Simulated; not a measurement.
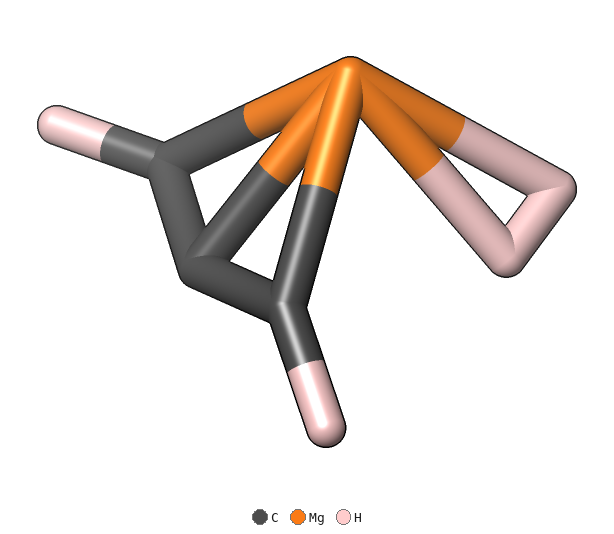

The geometry was computed by an optimisation with PBE0-D4/def2-TZVP. No frequency run is at hand to confirm it as a minimum. Properties computed with RKS PBE0-D4/def2-TZVPP.

Predict the main results.

The species is C3H4Mg.
- HOMO energy (Kohn–Sham orbital): −4.96 eV
- LUMO energy (Kohn–Sham orbital): −2.89 eV
- HOMO–LUMO gap: 2.07 eV
- dispersion correction: −12.5 kJ/mol

Time and hardware: the PBE0-D4/def2-TZVPP run behind this (8 atoms in its input) needed 1.8 s on 2 threads of AMD EPYC 9B14. The host was shared, and the program was a development build.
